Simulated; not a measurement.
```sh
dft run in.yaml --threads 2 --pin off --events-out ev --progress --plain --max-ram 4352MiB
```

```yaml
crystal:
  periodic: [false, false, false]
  atoms:
    - {symbol: C, position_ang: [-0.547899, 0.029440, -0.030179]}
    - {symbol: N, position_ang: [0.296857, -0.121452, 0.951842]}
    - {symbol: Mg, position_ang: [1.307586, -1.595803, 0.138701]}
    - {symbol: H, position_ang: [-0.284524, -0.755213, -0.856948]}
    - {symbol: H, position_ang: [0.140831, 0.523269, 1.717972]}
basis:
  gaussian: {orbitals: def2-TZVPP}
magnetization: {spin_polarized: true, initial_magnetization: 1}
hamiltonian: {xc: pbe, dispersion: d4}
```

Work out the structure from the coordinates.

Formula CH₂MgN. This geometry has Cs symmetry. It is an open-shell species. All atoms lie on one plane. Coordination, clear cases only: 1 N trigonal planar.

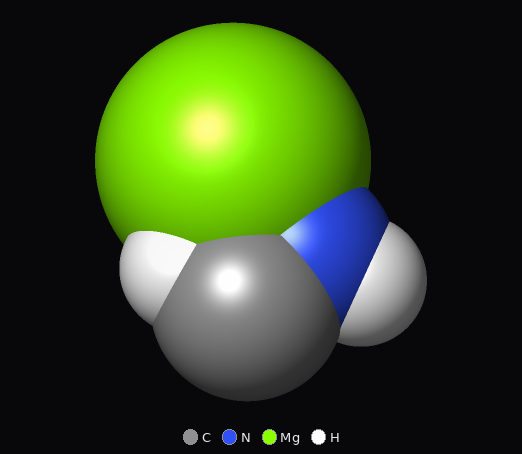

Timing: the PBE-D4/def2-TZVPP run behind this (5 atoms in its input) needed 2.8 s of wall time on 2 threads of Arm Neoverse V2. The host was shared with other jobs. The program was a development build.
